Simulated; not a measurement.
## Molecular dynamics, with input and output: C$_{18}$HO (part 1 of 4)

System: C$_{18}$HO (slab, 20 atoms in the cell).
Method: DFT PBE-D3(BJ), scalar-relativistic, plane waves, PAW, spin-polarised.

It belongs to a series of runs on one base structure; here: dynamics from the start. Figures and captions count atoms from 1; the log counts them from 0 in places.

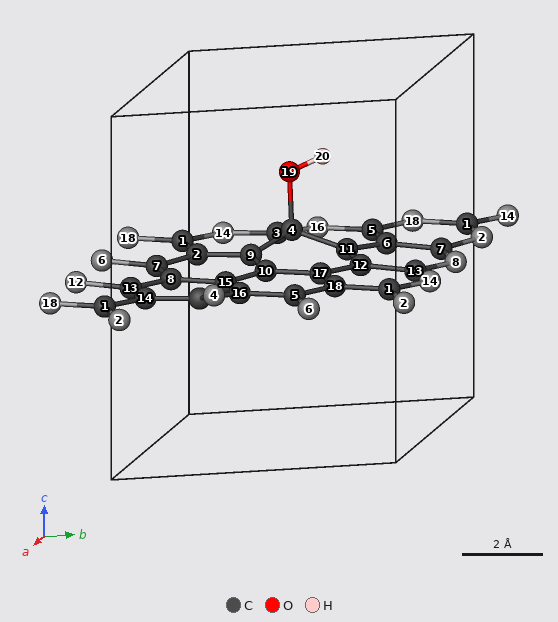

Fig. 1: The input geometry (ball-and-stick view of the cell of the calculation, with the vacuum cut short, seen slightly off an axis; neighbours outside the cell are drawn fainter; atoms are numbered from 1 in the order of the input). An atom can appear more than once, as a periodic image.

The input:
```yaml
crystal:
  lattice:
    - [7.398, 0.0, 0.0]
    - [-3.699, 6.406856, 0.0]
    - [0.0, 0.0, 13.0]
  atoms:
    - { symbol: C, position: [-0.01136383, -0.025756, 0.06825757] }
    - { symbol: C, position: [0.21177334, 0.08689432, 0.066758] }
    - { symbol: C, position: [-0.01325121, 0.30701855, 0.07254978] }
    - { symbol: C, position: [0.21173043, 0.41937841, 0.10431765] }
    - { symbol: C, position: [-0.01148784, 0.64164351, 0.06752632] }
    - { symbol: C, position: [0.21168128, 0.75211086, 0.06600441] }
    - { symbol: C, position: [0.32250949, -0.02507359, 0.06197073] }
    - { symbol: C, position: [0.54457526, 0.08587662, 0.06103555] }
    - { symbol: C, position: [0.32377797, 0.30670488, 0.07275154] }
    - { symbol: C, position: [0.54370423, 0.41867394, 0.06597755] }
    - { symbol: C, position: [0.32372067, 0.64380144, 0.07256976] }
    - { symbol: C, position: [0.54400733, 0.75225088, 0.06610267] }
    - { symbol: C, position: [0.65578617, -0.02511818, 0.06162104] }
    - { symbol: C, position: [0.87838381, 0.0868403, 0.06621572] }
    - { symbol: C, position: [0.65559148, 0.30791776, 0.06135099] }
    - { symbol: C, position: [0.87829901, 0.4186561, 0.06543116] }
    - { symbol: C, position: [0.656274, 0.64170942, 0.06782566] }
    - { symbol: C, position: [0.87787821, 0.75266221, 0.06764436] }
    - { symbol: O, position: [0.21421512, 0.41169385, 0.22025785], spin: 1.0 }
    - { symbol: H, position: [0.19416089, 0.52281511, 0.24460139] }
magnetization:
  spin_polarized: true
basis:
  ecutwfc: 420.0
kpoints:
  mp_grid: { grid: [2, 2, 1] }
hamiltonian:
  xc: pbe
  dispersion: d3bj
scf:
  occupations: { method: fermi_dirac, width: 0.02 }
  lower_state_search: "off"
md:
  timestep: 0.5
  n_steps: 120
  ensemble: nvt_langevin
  temperature: 1400.0
  initial_velocities: maxwell_boltzmann
  seed: 319421
  friction: 0.05
```

Machine: 2 threads of Arm Neoverse V2, 24 GiB of memory available, shared host.

Launch command:
```bash
dft run input.yaml --threads 2 --pin off --max-ram 5120MiB --backend cpu --events-out ev --progress --plain --runs-dir out
```

Log:
```
Warning: md: disabling space-group detection — thermal motion breaks the input geometry's symmetry, so no spatial operation reduces the k-mesh or symmetrises the density; time reversal is kept, so that k and −k are solved as one point where they differ and the mesh holds both, and exact exchange and, on two spinor components, a DFT+U term hold to it where the run has them: on two components no moment then forms, and a state that bears one, which a typed moment (crystal.atoms[].spin; refused beside efield: under a hybrid functional) reaches, can lie lower, under hf by electronvolts; crystal.symmetry.detect: false (a key that needs symmetry detection or time reversal refuses this as the deck is read) with time_reversal: false beside it drops time reversal too
Engine: dft, aarch64-unknown-linux-gnu
Pseudopotentials: kind: paw
Pseudopotential: C, paw, valence charge 4, recommended cutoff 420 eV (normal), C.paw
Pseudopotential: O, paw, valence charge 6, recommended cutoff 420 eV (normal), O.paw
Pseudopotential: H, paw, valence charge 1, recommended cutoff 420 eV (normal), H.paw
Functional definition: PBE
  parameter kappa = 0.804
  parameter beta = 0.06672455060314922
  exchange = pbe_x(kappa = kappa, mu = beta*pi^2/3)
  correlation = pbe_c(beta = beta)
Crystal: 20 atoms, lattice volume = 616.173 Å³
Basis set: ecut = 420 eV, 12055 PW (Γ), exchange–correlation on 100×100×180 points (8 copies of the dense FFT grid, shifted against one another)
Bands: 60, of which v1, the nominal top of the filled ones, is band 40 counted from 1 (39 counted from 0)
Symmetry: 1 space group operations
k-points: 4
Non-local potential: C, projectors of the file, l = 0: 2, l = 1: 2, l = 2: 1
Non-local potential: O, projectors of the file, l = 0: 2, l = 1: 2, l = 2: 1
Non-local potential: H, projectors of the file, l = 0: 2, l = 1: 1
PAW form: soft (Blöchl's): semilocal exchange-correlation on the pseudo side does not see the compensation charge
PAW one-centre angular grid: C, 110 points (default); XC on 64 Gauss nodes
PAW one-centre angular grid: O, 110 points (default); XC on 64 Gauss nodes
PAW one-centre angular grid: H, 110 points (default); XC on 64 Gauss nodes
Initial density: superposition of atomic densities (neutral atoms: chi_scale 0, normalization atom)
Starting moments: Σ|m| = 1 μB on 1 of 20 sites
Initial wavefunctions: pseudopotential atomic-orbital guess
Functional: x = pbe(κ = 0.804, μ = 0.2195149727645171), c = pbe(β = 0.06672455060314922)
SCF iter   1: F=—  HF=-5109.620806 eV  |F-HF|=—  |Δ(HF+E_count)|=         —  Δρ=3.97e-2 (↑3.35e-2 ↓3.97e-2)  dr2=2.69e1  dr2_m=6.74e-1  M=0.000 μB ∫|m|=0.222 μB  β_m=0.30  ethr=3.10e-3  ⟨swp⟩=9.4  Hψ=2926  notcnv=0  defer=49
preconditioner: auto → Resta (q_TF=auto, 1.937 Å⁻¹)  ε∞=1.7  [insulator: Δε(μ)=0.403 eV  Ē_g=16.197 eV  σ=0.020 eV  W_gap=1.00  n_scr=68 (ndim 8)  ℏωp=13.3 eV  f_vac=0.646  D(μ)=0.00/eV (n_scr^D=0)  ε∞_Penn≈1.7  vacuum switching on, ρ_ref=1.9e-2 e/Å³]
spin=Collinear: Resta preconditioning applied to the charge; magnetization (m = ρ↑ − ρ↓) channel mixes plain (no charge-response kernel on spin).
SCF iter   2: F=—  HF=-5103.137811 eV  |F-HF|=—  |Δ(HF+E_count)|=    6.48e0  Δρ=2.39e-2 (↑2.27e-2 ↓2.39e-2)  dr2=1.01e1  dr2_m=3.52e-1  M=0.000 μB ∫|m|=0.198 μB  β_m=0.30  ethr=3.10e-3  ⟨swp⟩=2.5  Hψ=926  notcnv=0  defer=120
SCF iter   3: F=—  HF=-5099.471561 eV  |F-HF|=—  |Δ(HF+E_count)|=    3.67e0  Δρ=8.89e-3 (↑8.89e-3 ↓7.00e-3)  dr2=3.41e-1  dr2_m=1.97e-1  M=0.000 μB ∫|m|=0.153 μB  β_m=0.30  ethr=3.10e-3  ⟨swp⟩=3.9  Hψ=972  notcnv=0  defer=116
SCF iter   4: F=—  HF=-5099.455525 eV  |F-HF|=—  |Δ(HF+E_count)|=   1.60e-2  Δρ=5.31e-3 (↑5.31e-3 ↓4.84e-3)  dr2=5.59e-2  dr2_m=1.11e-1  M=0.000 μB ∫|m|=0.125 μB  β_m=0.30  ethr=4.31e-4  ⟨swp⟩=2.6  Hψ=790  notcnv=0  defer=116
SCF iter   5: F=—  HF=-5099.483998 eV  |F-HF|=—  |Δ(HF+E_count)|=   2.85e-2  Δρ=3.34e-3 (↑3.33e-3 ↓3.34e-3)  dr2=2.92e-3  dr2_m=6.20e-2  M=0.000 μB ∫|m|=0.097 μB  β_m=0.30  ethr=7.08e-5  ⟨swp⟩=2.2  Hψ=697  notcnv=0  defer=116
SCF iter   6: F=—  HF=-5099.495589 eV  |F-HF|=—  |Δ(HF+E_count)|=   1.16e-2  Δρ=2.53e-3 (↑2.50e-3 ↓2.53e-3)  dr2=7.56e-4  dr2_m=3.55e-2  M=0.000 μB ∫|m|=0.076 μB  β_m=0.30  ethr=3.70e-6  ⟨swp⟩=2.0  Hψ=773  notcnv=0  defer=116
SCF iter   7: F=—  HF=-5099.502429 eV  |F-HF|=—  |Δ(HF+E_count)|=   6.84e-3  Δρ=1.91e-3 (↑1.91e-3 ↓1.90e-3)  dr2=9.40e-5  dr2_m=2.05e-2  M=0.000 μB ∫|m|=0.060 μB  β_m=0.30  ethr=9.57e-7  ⟨swp⟩=2.6  Hψ=742  notcnv=0  defer=116
Mixer restart at iter 7: flushing history
spin-set hold released at iteration 7 (site moments contracting): the magnetisation degrees of freedom join the quasi-Newton model from the next iteration; the mixer history was flushed
SCF iter   8: F=—  HF=-5099.506084 eV  |F-HF|=—  |Δ(HF+E_count)|=   3.66e-3  Δρ=1.46e-3 (↑1.45e-3 ↓1.46e-3)  dr2=4.18e-5  dr2_m=1.19e-2  M=0.000 μB ∫|m|=0.048 μB  β_m=0.65  ethr=1.19e-7  ⟨swp⟩=3.0  Hψ=876  notcnv=0  defer=116
SCF iter   9: F=—  HF=-5099.511328 eV  |F-HF|=—  |Δ(HF+E_count)|=   5.24e-3  Δρ=1.11e-4 (↑1.11e-4 ↓6.59e-5)  dr2=3.07e-5  dr2_m=3.88e-5  M=-0.000 μB ∫|m|=0.006 μB  β_m=0.77  ethr=5.29e-8  ⟨swp⟩=4.0  Hψ=1218  notcnv=0  defer=116
SCF iter  10: F=—  HF=-5099.511451 eV  |F-HF|=—  |Δ(HF+E_count)|=   1.22e-4  Δρ=7.74e-5 (↑4.13e-5 ↓7.74e-5)  dr2=6.35e-5  dr2_m=5.23e-6  M=0.000 μB ∫|m|=0.002 μB  β_m=0.65  ethr=3.88e-8  ⟨swp⟩=3.0  Hψ=894  notcnv=0  defer=116
SCF iter  11: F=—  HF=-5099.511439 eV  |F-HF|=—  |Δ(HF+E_count)|=   1.14e-5  Δρ=2.68e-5 (↑2.68e-5 ↓1.75e-5)  dr2=3.23e-6  dr2_m=2.10e-6  M=0.000 μB ∫|m|=0.002 μB  β_m=0.71  ethr=3.88e-8  ⟨swp⟩=2.9  Hψ=764  notcnv=0  defer=116
SCF iter  12: F=—  HF=-5099.511441 eV  |F-HF|=—  |Δ(HF+E_count)|=   2.09e-6  Δρ=5.75e-6 (↑5.75e-6 ↓4.78e-6)  dr2=5.90e-7  dr2_m=8.92e-8  M=0.000 μB ∫|m|=0.000 μB  β_m=0.58  ethr=4.09e-9  ⟨swp⟩=2.5  Hψ=695  notcnv=0  defer=116
iter 13 did not close the SCF: its close was put off for a magnetic moment that had not settled (scf_convergence_deferred on its scf_iter line)
SCF iter  13: F=-5099.511441 eV  HF=-5099.511441 eV  |F-HF|=9.50e-9  |Δ(HF+E_count)|=   6.18e-8  Δρ=1.92e-6 (↑1.92e-6 ↓1.51e-6)  dr2=6.78e-9  dr2_m=1.58e-8  M=0.000 μB ∫|m|=0.000 μB  β_m=0.70  ethr=1.27e-10  ⟨swp⟩=3.0  Hψ=1710  notcnv=0
iter 14 did not close the SCF: its close was put off for a magnetic moment that had not settled (scf_convergence_deferred on its scf_iter line)
SCF iter  14: F=-5099.511441 eV  HF=-5099.511441 eV  |F-HF|=1.72e-9  |Δ(HF+E_count)|=   1.68e-8  Δρ=1.02e-6 (↑6.90e-7 ↓1.02e-6)  dr2=5.73e-9  dr2_m=3.47e-9  M=-0.000 μB ∫|m|=0.000 μB  β_m=0.73  ethr=8.58e-12  ⟨swp⟩=1.2  Hψ=1350  notcnv=0
iter 15 did not close the SCF: its close was put off for a magnetic moment that had not settled (scf_convergence_deferred on its scf_iter line)
SCF iter  15: F=-5099.511441 eV  HF=-5099.511441 eV  |F-HF|=6.55e-11  |Δ(HF+E_count)|=   3.22e-9  Δρ=2.29e-7 (↑2.04e-7 ↓2.29e-7)  dr2=1.69e-10  dr2_m=2.37e-10  M=-0.000 μB ∫|m|=0.000 μB  β_m=0.81  ethr=7.26e-12  ⟨swp⟩=1.5  Hψ=1200  notcnv=0
SCF iter  16: F=-5099.511441 eV  HF=-5099.511441 eV  |F-HF|=1.34e-10  |Δ(HF+E_count)|=  2.92e-10  Δρ=1.17e-7 (↑1.17e-7 ↓9.14e-8)  dr2=1.88e-10  dr2_m=3.70e-11  M=-0.000 μB ∫|m|=0.000 μB  ethr=1.00e-12  ⟨swp⟩=1.0  Hψ=1170  notcnv=0
WARN: the starting moments were not kept: the SCF closed with an absolute magnetisation of 2.1e-5 μB, where they sum to 1 μB in size (1 site). That is at most 0.1 of that sum. Measured as dr2_m measures the in/out step, that magnetisation stands 2.4e-11 eV from none, at or under the dr2_threshold of 1.0e-7 eV: it is no larger than a step whose dr2_m would equal this threshold. The system may hold no moment; this SCF shows only that its start led to no more than that. To try another start: raise the starting moments (crystal.atoms[].spin, magnetization.per_species, magnetization.initial_magnetization, or on a non-collinear deck that types none of these the spinor_matrix: blocks that start its atoms; where the total moment is fixed, keep their sum and leave initial_magnetization as it is; typed ones take the place of any that the run laid by itself, positive ones on a crystal's lanthanoids without a Hubbard term where scf.initial_density.shell_occupations: [] is typed) or, if the notice of its spin-set hold's release reads "site moments contracting" or "site moments show no strong build", lengthen the hold (scf.mixing.spin_hold: { on: { confirm: 4 } }). Each may lead to a state that holds a moment. A second SCF, from the converged charge density, with the starting moments and any scf.initial_density.shell_occupations laid on it anew, would have followed, and was not run: the deck does not ask for one (magnetization.retry_lost_moments is false, the default). To let it run, set magnetization.retry_lost_moments: true and run the deck again, where that key's refused combinations let it; where memory then withholds it, that run's warning says so.
SCF 1 converged in 16 iterations: F = -5099.511441 eV  dr2 = 1.88e-10
  greatest PAW one-centre occupation: 0.871 electrons in one spin orbital (limit 2), on the O atom at site 18 (counted from 0), in its partial waves of l = 0
md step     0: t =     0.00 fs  T =  1330.0 K  F+E_penalty+E_count = -5099.51144122 eV  E_kin = 3.438316 eV  (16 SCF iters)
Initial density: handed on by an earlier stage of this run
Starting moments: Σ|m| = 1 μB on 1 of 20 sites; this step starts from the density that it was given
Initial wavefunctions: those handed on with the density
iter 1 solved again at ethr=2.16e-5 eV; its pass at ethr=3.10e-3 eV (dr2=1.71e-2 eV) is discarded
SCF iter   1: F=—  HF=-5099.473393 eV  |F-HF|=—  |Δ(HF+E_count)|=         —  Δρ=1.02e-3 (↑1.02e-3 ↓1.00e-3)  dr2=1.68e-2  dr2_m=7.11e-5  M=-0.000 μB ∫|m|=0.001 μB  β_m=0.30  ethr=2.16e-5  ⟨swp⟩=8.6  Hψ=2243  notcnv=0  defer=7
[...]
preconditioner: auto → Resta (q_TF=auto, 1.937 Å⁻¹)  ε∞=1.9  [insulator: Δε(μ)=0.413 eV  Ē_g=14.405 eV  σ=0.020 eV  W_gap=1.00  n_scr=68 (ndim 8)  ℏωp=13.3 eV  f_vac=0.679  D(μ)=0.00/eV (n_scr^D=0)  ε∞_Penn≈1.9  vacuum switching on, ρ_ref=1.5e-2 e/Å³]
spin=Collinear: Resta preconditioning applied to the charge; magnetization (m = ρ↑ − ρ↓) channel mixes plain (no charge-response kernel on spin).
the starting moments were not kept: the SCF closed with an absolute magnetisation of 3.0e-6 μB, where they sum to 1 μB in size (1 site). That is at most 0.1 of that sum. Measured as dr2_m measures the in/out step, that magnetisation stands 2.1e-12 eV from none, at or under the dr2_threshold of 1.0e-7 eV: it is no larger than a step whose dr2_m would equal this threshold.
  greatest PAW one-centre occupation: 0.872 electrons in one spin orbital (limit 2), on the O atom at site 18 (counted from 0), in its partial waves of l = 0
md step     1: t =     0.50 fs  T =  1434.7 K  F+E_penalty+E_count = -5099.46860385 eV  E_kin = 3.708869 eV  (9 SCF iters, 3 dispersion substeps)
[... from here on the SCF iterations and repeated set-up lines of each step are left out, up to the last step ...]
md step     2: t =     1.00 fs  T =  1488.5 K  F+E_penalty+E_count = -5099.36335261 eV  E_kin = 3.848021 eV  (9 SCF iters, 3 dispersion substeps)
md step     3: t =     1.50 fs  T =  1415.8 K  F+E_penalty+E_count = -5099.21092567 eV  E_kin = 3.660139 eV  (9 SCF iters, 3 dispersion substeps)
md step     4: t =     2.00 fs  T =  1493.9 K  F+E_penalty+E_count = -5099.03722344 eV  E_kin = 3.862009 eV  (9 SCF iters, 3 dispersion substeps)
md step     5: t =     2.50 fs  T =  1432.7 K  F+E_penalty+E_count = -5098.84371890 eV  E_kin = 3.703931 eV  (8 SCF iters, 3 dispersion substeps)
md step     6: t =     3.00 fs  T =  1486.5 K  F+E_penalty+E_count = -5098.62866998 eV  E_kin = 3.842929 eV  (9 SCF iters, 3 dispersion substeps)
md step     7: t =     3.50 fs  T =  1335.7 K  F+E_penalty+E_count = -5098.38153018 eV  E_kin = 3.452999 eV  (9 SCF iters, 3 dispersion substeps)
md step     8: t =     4.00 fs  T =  1193.5 K  F+E_penalty+E_count = -5098.09560121 eV  E_kin = 3.085507 eV  (9 SCF iters, 3 dispersion substeps)
md step     9: t =     4.50 fs  T =  1069.5 K  F+E_penalty+E_count = -5097.79091860 eV  E_kin = 2.764749 eV  (9 SCF iters, 3 dispersion substeps)
md step    10: t =     5.00 fs  T =   916.0 K  F+E_penalty+E_count = -5097.50491556 eV  E_kin = 2.368116 eV  (9 SCF iters, 3 dispersion substeps)
md step    11: t =     5.50 fs  T =   839.6 K  F+E_penalty+E_count = -5097.26209823 eV  E_kin = 2.170421 eV  (9 SCF iters, 3 dispersion substeps)
md step    12: t =     6.00 fs  T =   732.4 K  F+E_penalty+E_count = -5097.07163805 eV  E_kin = 1.893427 eV  (9 SCF iters, 3 dispersion substeps)
md step    13: t =     6.50 fs  T =   713.5 K  F+E_penalty+E_count = -5096.91523895 eV  E_kin = 1.844519 eV  (9 SCF iters, 3 dispersion substeps)
md step    14: t =     7.00 fs  T =   578.8 K  F+E_penalty+E_count = -5096.79673951 eV  E_kin = 1.496395 eV  (9 SCF iters, 3 dispersion substeps)
md step    15: t =     7.50 fs  T =   619.2 K  F+E_penalty+E_count = -5096.72747843 eV  E_kin = 1.600768 eV  (9 SCF iters, 3 dispersion substeps)
md step    16: t =     8.00 fs  T =   581.6 K  F+E_penalty+E_count = -5096.67389821 eV  E_kin = 1.503525 eV  (9 SCF iters, 3 dispersion substeps)
md step    17: t =     8.50 fs  T =   611.1 K  F+E_penalty+E_count = -5096.61473781 eV  E_kin = 1.579915 eV  (9 SCF iters, 3 dispersion substeps)
md step    18: t =     9.00 fs  T =   629.2 K  F+E_penalty+E_count = -5096.55774351 eV  E_kin = 1.626571 eV  (9 SCF iters, 3 dispersion substeps)
md step    19: t =     9.50 fs  T =   733.6 K  F+E_penalty+E_count = -5096.49880703 eV  E_kin = 1.896471 eV  (9 SCF iters, 3 dispersion substeps)
md step    20: t =    10.00 fs  T =   816.0 K  F+E_penalty+E_count = -5096.42726438 eV  E_kin = 2.109449 eV  (9 SCF iters, 3 dispersion substeps)
md step    21: t =    10.50 fs  T =   784.2 K  F+E_penalty+E_count = -5096.35094556 eV  E_kin = 2.027306 eV  (9 SCF iters, 3 dispersion substeps)
md step    22: t =    11.00 fs  T =   721.6 K  F+E_penalty+E_count = -5096.30127924 eV  E_kin = 1.865581 eV  (9 SCF iters, 3 dispersion substeps)
md step    23: t =    11.50 fs  T =   646.2 K  F+E_penalty+E_count = -5096.28525517 eV  E_kin = 1.670464 eV  (9 SCF iters, 3 dispersion substeps)
md step    24: t =    12.00 fs  T =   727.8 K  F+E_penalty+E_count = -5096.28912084 eV  E_kin = 1.881409 eV  (9 SCF iters, 3 dispersion substeps)
md step    25: t =    12.50 fs  T =   767.0 K  F+E_penalty+E_count = -5096.29930984 eV  E_kin = 1.982913 eV  (9 SCF iters, 3 dispersion substeps)
md step    26: t =    13.00 fs  T =   768.8 K  F+E_penalty+E_count = -5096.30828258 eV  E_kin = 1.987572 eV  (9 SCF iters, 3 dispersion substeps)
md step    27: t =    13.50 fs  T =   823.2 K  F+E_penalty+E_count = -5096.32192973 eV  E_kin = 2.128079 eV  (9 SCF iters, 3 dispersion substeps)
md step    28: t =    14.00 fs  T =   922.7 K  F+E_penalty+E_count = -5096.35660470 eV  E_kin = 2.385273 eV  (9 SCF iters, 3 dispersion substeps)
md step    29: t =    14.50 fs  T =   956.1 K  F+E_penalty+E_count = -5096.40393442 eV  E_kin = 2.471615 eV  (9 SCF iters, 3 dispersion substeps)
md step    30: t =    15.00 fs  T =  1045.9 K  F+E_penalty+E_count = -5096.46506984 eV  E_kin = 2.703920 eV  (9 SCF iters, 3 dispersion substeps)
md step    31: t =    15.50 fs  T =  1096.4 K  F+E_penalty+E_count = -5096.53744897 eV  E_kin = 2.834515 eV  (9 SCF iters, 3 dispersion substeps)
md step    32: t =    16.00 fs  T =   982.7 K  F+E_penalty+E_count = -5096.59903951 eV  E_kin = 2.540550 eV  (9 SCF iters, 3 dispersion substeps)
md step    33: t =    16.50 fs  T =  1008.7 K  F+E_penalty+E_count = -5096.66350340 eV  E_kin = 2.607771 eV  (9 SCF iters, 3 dispersion substeps)
md step    34: t =    17.00 fs  T =  1062.9 K  F+E_penalty+E_count = -5096.72961260 eV  E_kin = 2.747760 eV  (9 SCF iters, 3 dispersion substeps)
md step    35: t =    17.50 fs  T =  1037.6 K  F+E_penalty+E_count = -5096.78467271 eV  E_kin = 2.682421 eV  (9 SCF iters, 3 dispersion substeps)
md step    36: t =    18.00 fs  T =  1184.4 K  F+E_penalty+E_count = -5096.82601870 eV  E_kin = 3.061930 eV  (9 SCF iters, 3 dispersion substeps)
md step    37: t =    18.50 fs  T =  1131.6 K  F+E_penalty+E_count = -5096.84432344 eV  E_kin = 2.925474 eV  (10 SCF iters, 3 dispersion substeps)
md step    38: t =    19.00 fs  T =  1186.0 K  F+E_penalty+E_count = -5096.84888898 eV  E_kin = 3.065981 eV  (10 SCF iters, 3 dispersion substeps)
md step    39: t =    19.50 fs  T =  1230.4 K  F+E_penalty+E_count = -5096.84468761 eV  E_kin = 3.180921 eV  (10 SCF iters, 3 dispersion substeps)
md step    40: t =    20.00 fs  T =  1246.5 K  F+E_penalty+E_count = -5096.83732664 eV  E_kin = 3.222342 eV  (10 SCF iters, 3 dispersion substeps)
md step    41: t =    20.50 fs  T =  1323.0 K  F+E_penalty+E_count = -5096.84474451 eV  E_kin = 3.420298 eV  (10 SCF iters, 3 dispersion substeps)
md step    42: t =    21.00 fs  T =  1401.6 K  F+E_penalty+E_count = -5096.84657428 eV  E_kin = 3.623527 eV  (10 SCF iters, 3 dispersion substeps)
md step    43: t =    21.50 fs  T
[...]
iter 7 did not close the SCF: its close was put off for a magnetic moment that had not settled (scf_convergence_deferred on its scf_iter line)
SCF iter   7: F=-5095.582011 eV  HF=-5095.582011 eV  |F-HF|=6.29e-9  |Δ(HF+E_count)|=   5.08e-8  Δρ=2.29e-6 (↑2.21e-6 ↓2.29e-6)  dr2=5.50e-8  dr2_m=8.98e-9  M=-0.000 μB ∫|m|=0.000 μB  β_m=0.67  ethr=1.27e-10  ⟨swp⟩=5.0  Hψ=1531  notcnv=0
iter 8 did not close the SCF: its close was put off for a magnetic moment that had not settled (scf_convergence_deferred on its scf_iter line)
SCF iter   8: F=-5095.582011 eV  HF=-5095.582011 eV  |F-HF|=9.27e-9  |Δ(HF+E_count)|=   2.17e-8  Δρ=6.07e-7 (↑5.95e-7 ↓6.07e-7)  dr2=1.27e-8  dr2_m=5.02e-10  M=-0.000 μB ∫|m|=0.000 μB  β_m=0.60  ethr=6.96e-11  ⟨swp⟩=2.0  Hψ=1445  notcnv=0
SCF iter   9: F=-5095.582011 eV  HF=-5095.582011 eV  |F-HF|=1.87e-10  |Δ(HF+E_count)|=   1.45e-9  Δρ=2.04e-7 (↑1.92e-7 ↓2.04e-7)  dr2=5.59e-10  dr2_m=7.84e-11  M=-0.000 μB ∫|m|=0.000 μB  ethr=1.60e-11  ⟨swp⟩=2.0  Hψ=1289  notcnv=0
the starting moments were not kept: the SCF closed with an absolute magnetisation of 8.0e-6 μB, where they sum to 1 μB in size (1 site). That is at most 0.1 of that sum. Measured as dr2_m measures the in/out step, that magnetisation stands 1.0e-11 eV from none, at or under the dr2_threshold of 1.0e-7 eV: it is no larger than a step whose dr2_m would equal this threshold.
SCF 121 converged in 9 iterations: F = -5095.582011 eV  dr2 = 5.59e-10
md step   120: t =    60.00 fs  T =  1148.2 K  F+E_penalty+E_count = -5095.58201139 eV  E_kin = 2.968446 eV  (9 SCF iters, 3 dispersion substeps)
```

Time and hardware: the PBE-D3(BJ) dynamics run behind this (20 atoms in its input) needed 21 min (wall time) on 2 threads of Arm Neoverse V2. The machine was shared, so the time is rough. The program was a development build.
